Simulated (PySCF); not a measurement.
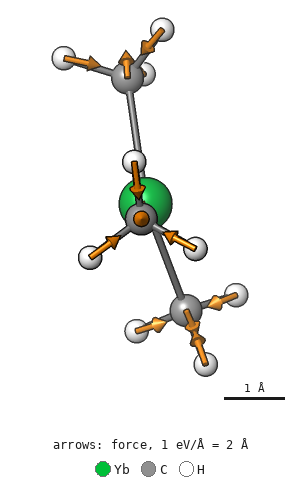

Starting geometry of C₃H₉Yb with the computed forces as orange arrows. A ball-and-stick model, seen from a free direction.

The start is a saddle point found before, displaced along its imaginary mode.

Computed with RKS BP86, Yb lcecp-1-SVP with ECP59, C def2-SVP, H def2-SVP; non-relativistic Hamiltonian with scalar-relativistic core potentials; density fitting (PySCF 2.14.0). (symmetry kept (C3))

> Is this structure relaxed? If not, where do the atoms go?

It isn't relaxed: the largest force vector, on H atoms, is 0.37 eV/Å. The final displacements have little in common with the starting forces (cosine between the two patterns 0.16). The largest move after the best rigid fit is that of the Yb atom, 0.79 Å. By element the largest moves are Yb 0.79 Å, H 0.52 Å, C 0.19 Å. Some distances before and after: C–Yb 2.357 → 2.329 Å, C–H 1.129 → 1.117 Å. Among the angles between lasting bonds that change: C–Yb–C 119.8° → 107.9°, Yb–C–H 111.4° → 114.9°, Yb–C–H 113.4° → 110.0°. After 18 geometry steps the energy has fallen by 2.98 kcal/mol. Largest force component: 0.36 eV/Å at the start, 0.014 eV/Å at the end. Cost: 4.6 min on 2 threads of Intel(R) Xeon(R) Platinum 8259CL CPU @ 2.50GHz (Skylake/Cascade Lake), on a shared host, peak memory 2.3 GiB.
